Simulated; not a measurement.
# CH2MgOSi (SMILES [CH2]1[Mg-]2[O][Si+]12): what the fields show

```xyz
6

C    -1.7567    1.5695   -0.2389
Mg   -3.3665    0.4808   -1.1047
O    -2.3859   -1.0703   -0.5303
Si   -1.1373   -0.2288    0.1412
H    -1.9565    2.1890    0.6555
H    -1.0954    2.1561   -0.9039
```

Geometry: B3LYP-D3(BJ)/def2-SVP.

Level of theory: isolated molecule in a Gaussian basis; Kohn-Sham density functional theory, functional PBE0.

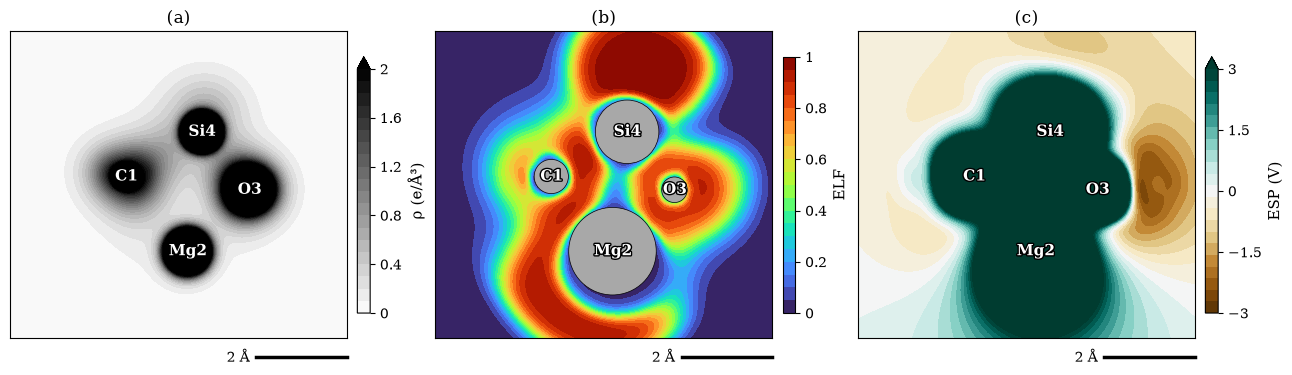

Figure 1. (a) electron density; (b) electron localisation function; (c) molecular electrostatic potential on the plane of atoms C1, Si4 and O3. Grey discs cover the atomic cores in the ELF map.

> Describe what can be read from this map.

- Atoms in the plane: C, Mg, O and Si.
- Si–O (1.65 Å): ρ at the midpoint is about 1.2 e/Å³; the ELF peaks at about 0.85 between the atoms; a polar covalent bond.
- Mg–O (1.92 Å): ρ at the midpoint is about 0.49 e/Å³; the ELF peaks at about 0.85 in the valence shell of O, 0.6 Å from its nucleus, and is about 0.30 at the midpoint (a largely ionic contact).
- C–Si (1.94 Å): the density is about 0.84 e/Å³ at the midpoint; the ELF peaks at about 0.95 between the atoms (localised, covalent bonding).
- C–Mg (2.13 Å): ρ is about 0.42 e/Å³ halfway; the ELF peaks at about 0.90 in the valence shell of C, 0.8 Å from its nucleus, and is about 0.65 at the midpoint.
- Mg–Si (2.65 Å): ρ at the midpoint is about 0.3 e/Å³; the ELF is about 0.20 at the midpoint.
- In this plane, outside the dense part of the molecule, the potential is most negative (−2.4 V) near O3.

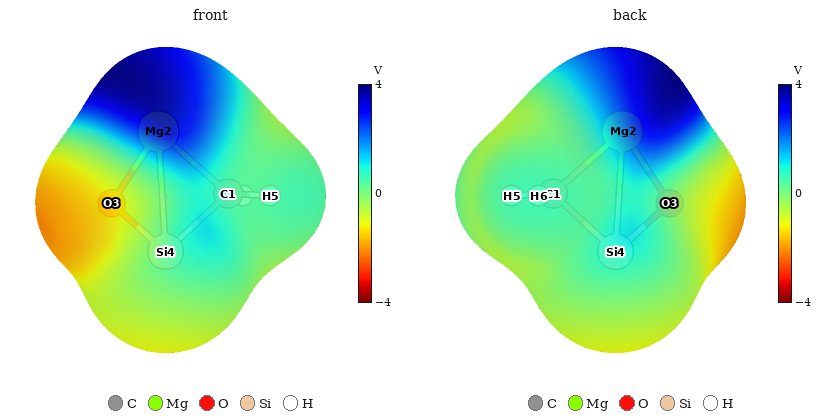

Figure 2. The molecular electrostatic potential painted on the density surface at 0.002 e/bohr³, seen from the front and from behind; the colour scale runs from red (negative) to blue (positive).

> Describe the electrostatic potential map.

The most negative region (about −2.1 V) lies over O3, the most positive (about +3.9 V) over Mg2. O3 is a likely acceptor of a hydrogen bond.

> What dipole moment does the calculation give?

Its dipole moment is 4.45 D.

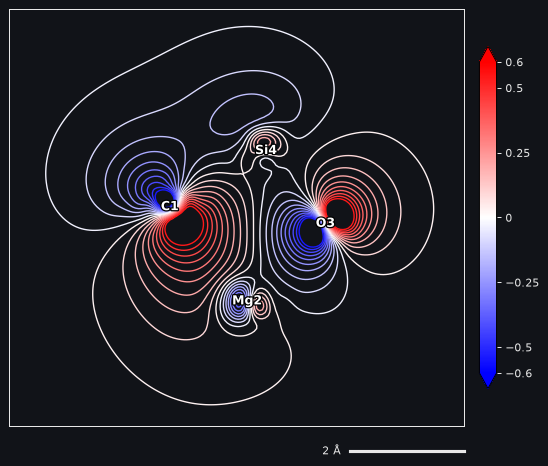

Figure 3. The HOMO−1 on the plane of atoms Mg2, Si4 and O3 (values in Å⁻³ᐟ²; the overall sign is arbitrary).

> What is the character of this orbital?

It lies mainly on C1 (about 40 %), O3 (about 25 %), Mg2 (about 15 %) and Si4 (about 15 %). Its energy is −7.13 eV.

The run behind this (6 atoms in its input) took 3.9 s of wall time on 2 threads of Arm Neoverse V1. The command was `dft run input.yaml --threads 2 --pin off --max-ram 4350MiB --events-out events.jsonl --progress --plain --runs-dir runs`. The host was shared with other jobs. The program was a development build.
